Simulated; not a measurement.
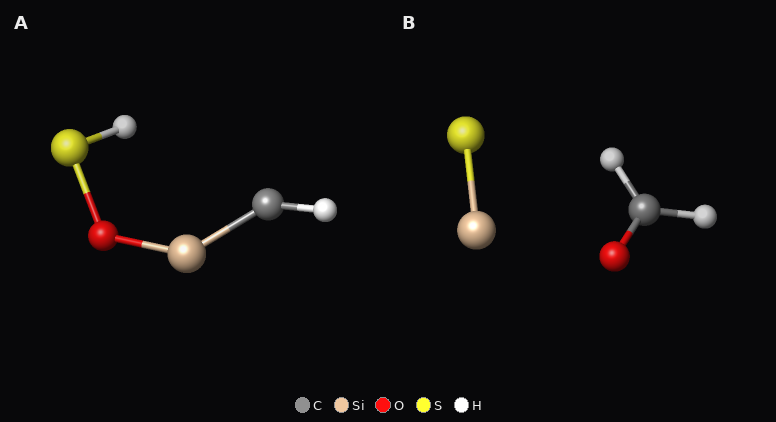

2 stationary structures of one formula. Geometries: PBE0-D4/def2-TZVP. Electronic energies: RHF-CCSD(T) (frozen core)/def2-TZVPP, without zero-point energy. No frequency run is at hand to confirm each as a minimum.

> Which structure is the most stable?

B is lowest (Cs); A lies 3.548 eV above it (C1).

Give E(B) − E(A) in eV at these levels too: PBE-D4/def2-TZVPP; ωB97M-V/def2-TZVPP; PBE0-D4/def2-TZVPP; B3LYP-D4/def2-TZVPP; RHF-CCSD(T) (frozen core)/def2-TZVPP; r2SCAN-D4/def2-TZVPP; PBE0-D4/def2-TZVP.

| level | E(B) − E(A) (eV) |
| --- | --- |
| PBE-D4/def2-TZVPP | −3.664 |
| ωB97M-V/def2-TZVPP | −3.898 |
| PBE0-D4/def2-TZVPP | −3.814 |
| B3LYP-D4/def2-TZVPP | −3.757 |
| RHF-CCSD(T) (frozen core)/def2-TZVPP | −3.548 |
| r2SCAN-D4/def2-TZVPP | −3.639 |
| PBE0-D4/def2-TZVP | −3.827 |

Run times: 14 timed runs behind this (inputs of 6 atoms) took 2.6 to 70 s of wall time each (median 5 s), on 2 threads of Intel Xeon Platinum 8259CL. The hosts were shared, and the program was a development build.
